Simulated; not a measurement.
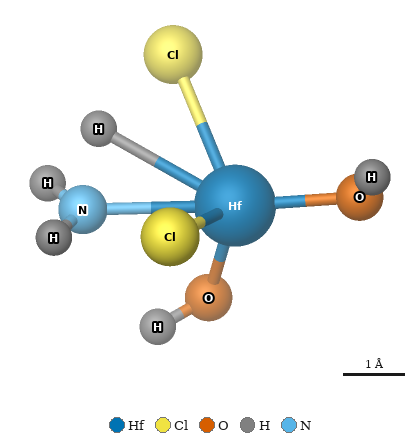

**Figure 1.** The starting structure (ball-and-stick view, seen at a tilt). Sticks mark near contacts.

Geometry relaxation of HfNH₅Cl₂O₂

HfNH₅Cl₂O₂, computed with RKS PBE/def2-SVP.

The input holds or restrains some coordinates. It belongs to a series of runs on one base structure; here: pulled along the bonds that form and break, towards end A.

### The input
```yaml
crystal:
  periodic: [false, false, false]
  atoms:
    - { symbol: Hf, position_ang: [0.0, 0.0, 0.0] }
    - { symbol: Cl, position_ang: [0.0, 0.0, 2.87] }
    - { symbol: O, position_ang: [1.952, 0.0, -0.6893] }
    - { symbol: H, position_ang: [2.2684, -0.9521, -0.806] }
    - { symbol: O, position_ang: [-0.975, 1.6891, -0.6893] }
    - { symbol: H, position_ang: [-1.9328, 1.4584, -0.9117] }
    - { symbol: Cl, position_ang: [-1.1869, -2.0563, -0.8392] }
    - { symbol: "N", position_ang: [-2.3437, -0.4251, 0.7915] }
    - { symbol: H, position_ang: [-2.9612, -1.1138, 0.2738] }
    - { symbol: H, position_ang: [-2.716, 0.0841, 1.6433] }
    - { symbol: H, position_ang: [-1.596, -0.2895, 2.0511] }
basis:
  gaussian: { orbitals: def2-SVP }
hamiltonian:
  xc: pbe
relax:
  f_tol: 0.15
  max_steps: 25
  restrain:
    - { distance: [0, 7], at: 3.41, k: 30.0 }
    - { distance: [10, 1], at: 2.57, k: 30.0 }
    - { distance: [0, 1], at: 2.52, k: 30.0 }
    - { distance: [10, 7], at: 1.06, k: 30.0 }
```

Machine: 4 threads of Arm Neoverse V1, 24 GiB of memory available, shared host.

Launched with:
```bash
dft run input.yaml --threads 4 --pin off --max-ram 5120MiB --backend cpu --events-out ev --progress --plain --runs-dir out
```

### Output
```
The last accepted step is kept in [file] (removed where the run ends without a failure and the disk answers)
Engine: dft, aarch64-unknown-linux-gnu
Functional definition: PBE
  parameter kappa = 0.804
  parameter beta = 0.06672455060314922
  exchange = pbe_x(kappa = kappa, mu = beta*pi^2/3)
  correlation = pbe_c(beta = beta)
1452 factors; their error is unknown
mean field evaluation 1: about -31973.0294 eV, gradient 1.0e2 eV
mean field evaluation 2: about -31580.7592 eV, gradient 3.4e2 eV
mean field evaluation 4: about -31987.9475 eV, gradient 5.1e1 eV
mean field evaluation 8: about -31993.7519 eV, gradient 1.0e0 eV
mean field evaluation 16: about -31993.6519 eV, gradient 8.3e-3 eV
mean field -31993.65193918 eV, -1175.7450226888 hartree, gradient 5.0e-5 eV, S^2 0.000000; 0 other end points of the search recorded, 0 dependent functions left out
the calculation of the forces begins
reference -31993.65201764 eV, -1175.7450255719 hartree; 37, 37 occupied and 98, 98 virtual orbitals, 1452 factors
relax step   1: F+E_penalty+E_count = -31993.65193918 eV  Δ(F+E_penalty+E_count) = +0.000e0 eV  max|allowed force component| = 2.697e0 eV/Å  E_restraint = 25.02636222 eV  max|allowed force component, restraints' pulls added| = 2.542e1 eV/Å  Δτ_max = 0.0000 Å  (33 SCF iters, accepted)
  distance Hf 0 - N 7 = 2.5100 Å
  distance H 10 - Cl 1 = 1.8170 Å
  distance Hf 0 - Cl 1 = 2.8700 Å
  distance H 10 - N 7 = 1.4711 Å
these checks for a lower state are left out or cut short: starts, cluster_reference, orbital_swaps, neighbouring_geometries, increment
1452 factors; their error is unknown
mean field -31993.78793594 eV, -1175.7500204775 hartree, gradient 2.4e-5 eV, S^2 0.000000; 0 other end points of the search recorded, 0 dependent functions left out
[... from here on the field's lines of each further geometry are left out, up to the last ...]
relax step   2: F+E_penalty+E_count = -31993.78793594 eV  Δ(F+E_penalty+E_count) = -1.360e-1 eV  max|allowed force component| = 5.078e0 eV/Å  E_restraint = 10.82554575 eV  max|allowed force component, restraints' pulls added| = 1.549e1 eV/Å  Δτ_max = 0.1992 Å  (43 SCF iters, accepted)
relax step   3: F+E_penalty+E_count = -31994.55780690 eV  Δ(F+E_penalty+E_count) = -7.699e-1 eV  max|allowed force component| = 6.415e0 eV/Å  E_restraint = 3.33292834 eV  max|allowed force component, restraints' pulls added| = 7.129e0 eV/Å  Δτ_max = 0.1947 Å  (37 SCF iters, accepted)
relax step   4: F+E_penalty+E_count = -31995.96282082 eV  Δ(F+E_penalty+E_count) = -1.405e0 eV  max|allowed force component| = 4.641e0 eV/Å  E_restraint = 0.58593851 eV  max|allowed force component, restraints' pulls added| = 3.386e0 eV/Å  Δτ_max = 0.1999 Å  (36 SCF iters, accepted)
relax step   5: F+E_penalty+E_count = -31997.03721947 eV  Δ(F+E_penalty+E_count) = -1.074e0 eV  max|allowed force component| = 1.841e0 eV/Å  E_restraint = 0.05650132 eV  max|allowed force component, restraints' pulls added| = 1.669e0 eV/Å  Δτ_max = 0.1958 Å  (36 SCF iters, accepted)
relax step   6: F+E_penalty+E_count = -31997.40962804 eV  Δ(F+E_penalty+E_count) = -3.724e-1 eV  max|allowed force component| = 1.052e0 eV/Å  E_restraint = 0.02380191 eV  max|allowed force component, restraints' pulls added| = 4.130e-1 eV/Å  Δτ_max = 0.1999 Å  (36 SCF iters, accepted)
relax step   7: F+E_penalty+E_count = -31997.51327335 eV  Δ(F+E_penalty+E_count) = -1.036e-1 eV  max|allowed force component| = 1.020e0 eV/Å  E_restraint = 0.02509600 eV  max|allowed force component, restraints' pulls added| = 4.700e-1 eV/Å  Δτ_max = 0.2000 Å  (36 SCF iters, accepted)
relax step   8: F+E_penalty+E_count = -31997.57860203 eV  Δ(F+E_penalty+E_count) = -6.533e-2 eV  max|allowed force component| = 9.608e-1 eV/Å  E_restraint = 0.02326646 eV  max|allowed force component, restraints' pulls added| = 2.951e-1 eV/Å  Δτ_max = 0.2000 Å  (36 SCF iters, accepted)
relax step   9: F+E_penalty+E_count = -31997.63668285 eV  Δ(F+E_penalty+E_count) = -5.808e-2 eV  max|allowed force component| = 1.120e0 eV/Å  E_restraint = 0.02091353 eV  max|allowed force component, restraints' pulls added| = 4.050e-1 eV/Å  Δτ_max = 0.1999 Å  (36 SCF iters, accepted)
relax step  10: F+E_penalty+E_count = -31997.67381438 eV  Δ(F+E_penalty+E_count) = -3.713e-2 eV  max|allowed force component| = 9.946e-1 eV/Å  E_restraint = 0.02319517 eV  max|allowed force component, restraints' pulls added| = 3.312e-1 eV/Å  Δτ_max = 0.2000 Å  (37 SCF iters, accepted)
relax step  11: F+E_penalty+E_count = -31997.46648479 eV  Δ(F+E_penalty+E_count) = +2.073e-1 eV  max|allowed force component| = 3.375e0 eV/Å  E_restraint = 0.02278283 eV  max|allowed force component, restraints' pulls added| = 3.375e0 eV/Å  Δτ_max = 0.1972 Å  (36 SCF iters, rejected (line search))
relax step  12: F+E_penalty+E_count = -31997.69349984 eV  Δ(F+E_penalty+E_count) = -1.969e-2 eV  max|allowed force component| = 1.027e0 eV/Å  E_restraint = 0.02244974 eV  max|allowed force component, restraints' pulls added| = 1.861e-1 eV/Å  Δτ_max = 0.0986 Å  (36 SCF iters, accepted)
relax step  13: F+E_penalty+E_count = -31997.70476989 eV  Δ(F+E_penalty+E_count) = -1.127e-2 eV  max|allowed force component| = 1.034e0 eV/Å  E_restraint = 0.02158204 eV  max|allowed force component, restraints' pulls added| = 1.002e-1 eV/Å  Δτ_max = 0.1000 Å  (30 SCF iters, accepted)
relax step  14: F+E_penalty+E_count = -31997.69718638 eV  Δ(F+E_penalty+E_count) = +7.584e-3 eV  max|allowed force component| = 1.091e0 eV/Å  E_restraint = 0.02077174 eV  max|allowed force component, restraints' pulls added| = 9.879e-1 eV/Å  Δτ_max = 0.1463 Å  (31 SCF iters, rejected (line search))
the calculation of the forces begins
reference -31997.70829103 eV, -1175.8940908697 hartree; 37, 37 occupied and 98, 98 virtual orbitals, 1452 factors
relax step  15: F+E_penalty+E_count = -31997.70820780 eV  Δ(F+E_penalty+E_count) = -3.438e-3 eV  max|allowed force component| = 1.024e0 eV/Å  E_restraint = 0.02204165 eV  max|allowed force component, restraints' pulls added| = 1.225e-1 eV/Å  Δτ_max = 0.0713 Å  (30 SCF iters, accepted)
```

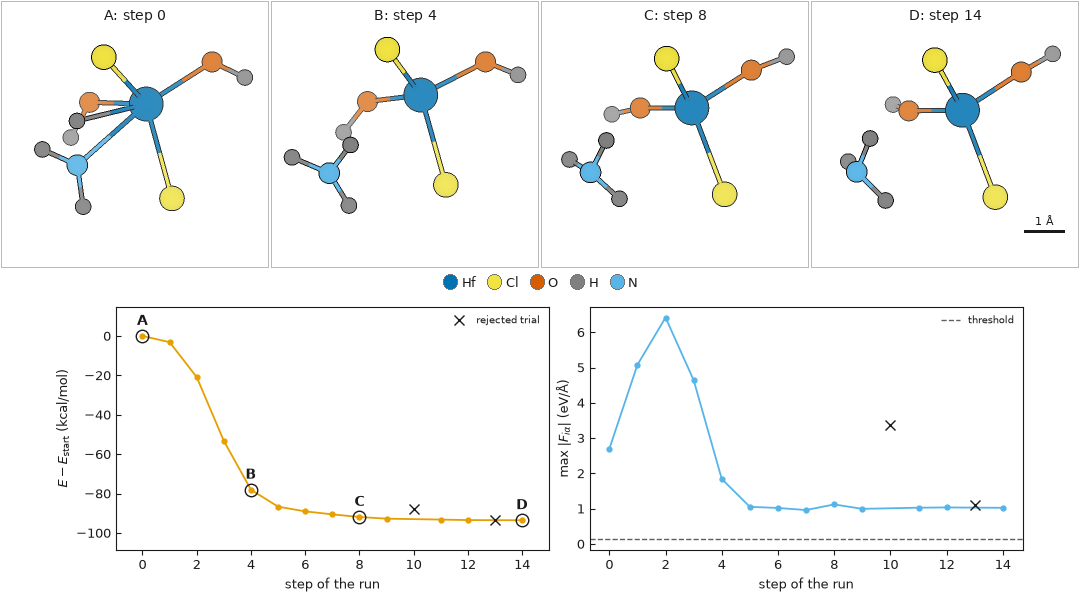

**Figure 2.** Frames of the restrained relaxation (ball-and-stick view, seen at a tilt) above the curves, on which the letters mark them (the first geometry is step 0 here and step 1 in the log).

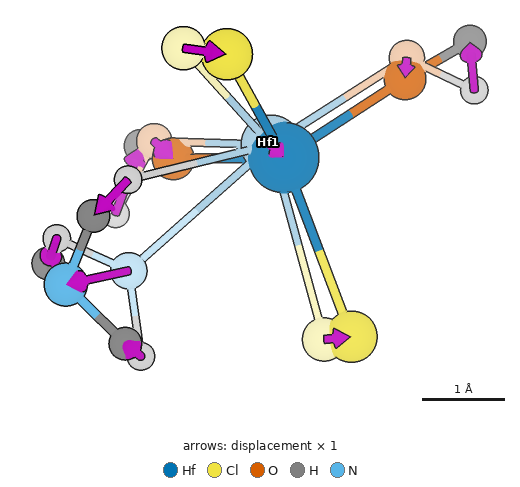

**Figure 3.** Start (faint) and end (solid) with the displacements as pink arrows, at true length (ball-and-stick view, seen at a tilt). The two geometries are laid on each other by the best rigid fit. Over 14 geometry steps the energy falls by 93.5 kcal/mol. The largest force component goes from 2.7 to 1 eV/Å. The line search rejected the trial steps at points 10, 13 (counted from 0) and went back. The atom that moves furthest after the best rigid fit is H6 (1.04 Å). By element the largest moves are H 1.04 Å, N 1.02 Å, Cl 0.57 Å, O 0.43 Å, Hf 0.27 Å. Distances before and after: Hf1–N8 2.510 → 3.407 Å, Hf1–H11 2.615 → 3.118 Å, N8–H11 1.471 → 1.042 Å, Hf1–Cl2 2.870 → 2.486 Å. New bonds form: N8–H11 (1.47 → 1.04 Å). Bonds break: Hf1–N8 (2.51 → 3.41 Å). Among the angles that change: Hf1–O3–H4 109.5° → 175.8°, Hf1–O5–H6 109.5° → 157.8°, H9–N8–H10 120.0° → 109.5°. (Atoms are counted from 1 in the order of the input.)

```
  distance Hf 0 - N 7 = 3.4065 Å
  distance H 10 - Cl 1 = 2.5721 Å
  distance Hf 0 - Cl 1 = 2.4865 Å
  distance H 10 - N 7 = 1.0419 Å
1452 factors; their error is unknown
mean field -31997.70820780 eV, -1175.8940878112 hartree, gradient 1.8e-5 eV, S^2 0.000000; 1 other end points of the search recorded, 0 dependent functions left out
the calculation of the forces begins
reference -31997.70829103 eV, -1175.8940908697 hartree; 37, 37 occupied and 98, 98 virtual orbitals, 1452 factors
Total energy: -31997.70829103 eV, -1175.8940908697 hartree
Atom 0 at     0.005384    -0.256371     0.005951 Å, force     0.070593    -0.041770     1.024456 eV/Å
Atom 1 at     0.334949    -0.296906     2.470151 Å, force    -0.066812     0.022454    -0.988086 eV/Å
Atom 2 at     1.759551    -0.126952    -0.720224 Å, force     0.022572    -0.027395     0.007097 eV/Å
Atom 3 at     2.656120    -0.131682    -1.080062 Å, force    -0.032270     0.021439    -0.000719 eV/Å
Atom 4 at    -0.970646     1.292120    -0.580988 Å, force    -0.032741    -0.012447     0.017871 eV/Å
Atom 5 at    -1.140325     2.114385    -1.060814 Å, force     0.013694     0.012568    -0.007872 eV/Å
Atom 6 at    -0.903160    -2.243082    -0.943581 Å, force     0.007319     0.003200    -0.001788 eV/Å
Atom 7 at    -3.029647    -0.489133     1.535281 Å, force     0.513903     0.010175     0.169306 eV/Å
Atom 8 at    -2.995866    -1.331065     0.944756 Å, force     0.009279     0.102207     0.055484 eV/Å
Atom 9 at    -2.993343     0.348952     0.939950 Å, force    -0.019276    -0.083250     0.051939 eV/Å
Atom 10 at    -2.214217    -0.485466     2.183781 Å, force    -0.486260    -0.007182    -0.327687 eV/Å
Dipole moment:     0.440360     0.542853    -0.667317 e Å
```

### Trajectory as extended XYZ (Å, eV, eV/Å), 10 of the 15 frames kept, from step=1 to step=15
```
11
Properties=species:S:1:pos:R:3:forces:R:3 step=1 energy=-31993.65194
Hf    0.0000    0.0000    0.0000   -2.6594   0.7702   0.0409
Cl    0.0000    0.0000    2.8700   -0.5759   0.0802  -1.9104
O     1.9520    0.0000   -0.6893   -1.7068  -1.6024   0.6078
H     2.2684   -0.9521   -0.8060   -0.0760   1.3381   0.0354
O    -0.9750    1.6891   -0.6893    0.6291  -2.1313   0.1222
H    -1.9328    1.4584   -0.9117    1.2199   0.2963   0.5609
Cl   -1.1869   -2.0563   -0.8392    2.0201   0.1930  -0.8716
N    -2.3437   -0.4251    0.7915    1.8304   2.4645   2.6968
H    -2.9612   -1.1138    0.2738    0.6514   0.1880   1.8974
H    -2.7160    0.0841    1.6433   -2.0244   0.4582  -1.6335
H    -1.5960   -0.2895    2.0511    0.6915  -2.0549  -1.5460
11
Properties=species:S:1:pos:R:3:forces:R:3 step=3 energy=-31994.55781
Hf    0.2474    0.0863    0.0699   -6.4154   0.3236   1.1903
Cl    0.2559    0.0564    2.7342    0.1859   0.0680  -2.0685
O     1.9681   -0.0168   -0.6950    1.2559  -0.4663  -0.5801
H     2.2789   -0.9410   -0.8106    0.4486   0.2303  -0.1899
O    -0.9346    1.6327   -0.6801    1.2595  -1.7674   0.3572
H    -1.8985    1.4589   -0.8937    1.1401   0.0316   0.5379
Cl   -1.1215   -2.0244   -0.8427    1.9626   1.1153   0.1280
N    -2.5677   -0.4488    0.9875    3.6593   0.9835   0.6140
H    -2.9726   -1.1314    0.3272    0.1199  -0.0342   1.4715
H    -2.8711    0.1622    1.6752   -4.6202   2.7503   0.4463
H    -1.8755   -0.4392    1.8224    1.0037  -3.2346  -1.9068
11
Properties=species:S:1:pos:R:3:forces:R:3 step=4 energy=-31995.96282
Hf    0.2821    0.1279    0.0719   -4.6409  -0.6251   0.8709
Cl    0.3578    0.0948    2.6131    0.1314   0.0515  -1.5197
O     2.0082   -0.0247   -0.7166    0.7444  -0.0046  -0.4038
H     2.3108   -0.9446   -0.8240    0.4869  -0.0832  -0.1900
O    -0.8778    1.5855   -0.6730    0.6229  -0.9219   0.1006
H    -1.8476    1.4568   -0.8666    0.9677   0.0709   0.4067
Cl   -1.0291   -1.9622   -0.8269    1.6261   1.1729   0.3291
N    -2.7088   -0.4842    1.0907    2.4755   1.6236   1.7248
H    -3.0006   -1.1319    0.3621   -0.2830   0.0726   0.6262
H    -3.0479    0.2547    1.6856   -2.5279   0.6580  -0.9220
H    -1.9382   -0.5773    1.7780    0.3968  -2.0148  -1.0229
11
Properties=species:S:1:pos:R:3:forces:R:3 step=6 energy=-31997.40963
Hf    0.1309   -0.0151   -0.0460    0.0276   0.0820   0.9804
Cl    0.3662    0.0542    2.4305   -0.0388  -0.0852  -1.0521
O     1.9536   -0.0184   -0.7431   -0.2906  -0.2915   0.0840
H     2.4982   -0.8312   -0.8121   -0.0065   0.3475  -0.0250
O    -0.7603    1.5722   -0.7547   -0.1413  -0.3447   0.0249
H    -1.7336    1.6336   -0.8547    0.2740   0.1794  -0.0044
Cl   -0.8252   -2.0305   -0.8979    0.1091   0.0686   0.0178
N    -2.8931   -0.5715    1.4057    0.5887   0.0723   0.3589
H    -2.9649   -1.0200    0.4853   -0.0426   0.3047   0.2942
H    -3.2414    0.3864    1.5465    0.1314  -0.4130  -0.3673
H    -2.0217   -0.7650    1.9348   -0.6110   0.0798  -0.3113
11
Properties=species:S:1:pos:R:3:forces:R:3 step=7 energy=-31997.51327
Hf    0.0938   -0.0458   -0.0403   -0.0005   0.0164   1.0203
Cl    0.3579   -0.0099    2.4320   -0.0485  -0.0450  -1.0014
O     1.8981   -0.0422   -0.7378    0.0387  -0.2638  -0.0205
H     2.5650   -0.7522   -0.8400   -0.1592   0.3315   0.0260
O    -0.7529    1.5447   -0.7660   -0.3975  -0.1039  -0.0397
H    -1.6816    1.8014   -0.9503    0.4700   0.0010   0.0675
Cl   -0.8447   -2.0594   -0.9036    0.0497   0.0173  -0.0069
N    -2.9186   -0.5978    1.4599    0.3045   0.1984   0.2206
H    -2.9191   -1.0721    0.5503    0.0233   0.1481   0.2079
H    -3.2172    0.3885    1.4544    0.2010  -0.4180  -0.1322
H    -2.0719   -0.7602    2.0355   -0.4816   0.1180  -0.3416
11
Properties=species:S:1:pos:R:3:forces:R:3 step=9 energy=-31997.63668
Hf    0.0360   -0.1650   -0.0414   -0.0843  -0.2059   1.1202
Cl    0.3903   -0.2468    2.4201   -0.0896   0.0612  -1.0140
O     1.7973   -0.0618   -0.7810    0.0577  -0.0109  -0.0152
H     2.6777   -0.4557   -0.8554    0.0699   0.0141  -0.0424
O    -0.8845    1.3828   -0.6906   -0.4050   0.3812  -0.1510
H    -1.5034    2.0664   -1.0098    0.3725  -0.3236   0.1391
Cl   -0.8727   -2.2071   -0.8838    0.0556   0.0807  -0.0097
N    -2.9752   -0.5430    1.5073    0.4421   0.0679   0.3002
H    -2.8968   -1.1996    0.7229    0.0071   0.0547   0.0301
H    -3.1210    0.4200    1.1815    0.0680  -0.1560  -0.0186
H    -2.1389   -0.5955    2.1244   -0.4940   0.0367  -0.3386
11
Properties=species:S:1:pos:R:3:forces:R:3 step=10 energy=-31997.67381
Hf    0.0024   -0.2108   -0.0267    0.3027   0.1572   0.8993
Cl    0.3639   -0.2571    2.4318   -0.0900   0.0193  -0.9946
O     1.7677   -0.0699   -0.7687   -0.1036  -0.1299   0.1133
H     2.6857   -0.3397   -0.9266   -0.1232   0.0702  -0.0093
O    -0.9412    1.3452   -0.6387    0.0516  -0.3312   0.1780
H    -1.3197    2.1150   -1.0722   -0.0470   0.2137  -0.1269
Cl   -0.8782   -2.2358   -0.9198   -0.0055   0.0101  -0.0106
N    -3.0055   -0.5380    1.5376    0.4925   0.1549   0.0973
H    -2.9133   -1.2453    0.7956   -0.0204   0.0652   0.1038
H    -3.0782    0.4008    1.1161    0.0362  -0.2388   0.0797
H    -2.1749   -0.5696    2.1658   -0.4932   0.0093  -0.3300
11
Properties=species:S:1:pos:R:3:forces:R:3 step=12 energy=-31997.69350
Hf    0.0083   -0.2254   -0.0087    0.1162  -0.0026   1.0274
Cl    0.3535   -0.2973    2.4520   -0.0739   0.0362  -0.9849
O     1.7634   -0.0898   -0.7445    0.1502  -0.0840  -0.0001
H     2.6860   -0.2634   -0.9892   -0.1861   0.0793   0.0164
O    -0.9794    1.3161   -0.5885   -0.1045   0.1396  -0.1035
H    -1.2683    2.0944   -1.0912    0.1038  -0.1429   0.1009
Cl   -0.8748   -2.2255   -0.9474   -0.0163  -0.0173  -0.0085
N    -3.0151   -0.5072    1.5380    0.5055   0.0869   0.1637
H    -2.9396   -1.2729    0.8560   -0.0092   0.0349   0.0637
H    -3.0306    0.3924    1.0376    0.0097  -0.1305   0.0654
H    -2.1945   -0.5266    2.1801   -0.4954   0.0003  -0.3406
11
Properties=species:S:1:pos:R:3:forces:R:3 step=13 energy=-31997.70477
Hf    0.0055   -0.2427   -0.0004    0.0622  -0.0391   1.0343
Cl    0.3414   -0.2936    2.4630   -0.0735   0.0281  -0.9876
O     1.7621   -0.1241   -0.7236    0.0917  -0.0240  -0.0148
H     2.6730   -0.1815   -1.0449   -0.1002   0.0368   0.0128
O    -0.9800    1.2999   -0.5874   -0.0348   0.0674  -0.0415
H    -1.1876    2.1062   -1.0829    0.0452  -0.0692   0.0456
Cl   -0.8923   -2.2331   -0.9508   -0.0067  -0.0015   0.0036
N    -3.0235   -0.5020    1.5387    0.5179   0.0180   0.2555
H    -2.9574   -1.3008    0.8965   -0.0075   0.0207   0.0210
H    -3.0252    0.3719    0.9995    0.0018  -0.0361   0.0107
H    -2.2071   -0.5054    2.1865   -0.4961  -0.0010  -0.3397
11
Properties=species:S:1:pos:R:3:forces:R:3 step=15 energy=-31997.70821
Hf    0.0054   -0.2564    0.0060    0.0706  -0.0418   1.0245
Cl    0.3349   -0.2969    2.4702   -0.0668   0.0225  -0.9881
O     1.7596   -0.1270   -0.7202    0.0226  -0.0274   0.0071
H     2.6561   -0.1317   -1.0801   -0.0323   0.0214  -0.0007
O    -0.9706    1.2921   -0.5810   -0.0327  -0.0124   0.0179
H    -1.1403    2.1144   -1.0608    0.0137   0.0126  -0.0079
Cl   -0.9032   -2.2431   -0.9436    0.0073   0.0032  -0.0018
N    -3.0296   -0.4891    1.5353    0.5139   0.0102   0.1693
H    -2.9959   -1.3311    0.9448    0.0093   0.1022   0.0555
H    -2.9933    0.3490    0.9399   -0.0193  -0.0833   0.0519
H    -2.2142   -0.4855    2.1838   -0.4863  -0.0072  -0.3277
```

### Results in brief

- outcome: converged under the restraints of the input
- total energy: −31997.7083 eV
- mean-field energy: −31997.7083 eV
- largest force (length of the vector) at the end, held atoms and coordinates included: 1.028 eV/Å
- wall time: 34 s (CPU time 2.1 min)
- peak memory: 0.21 GiB
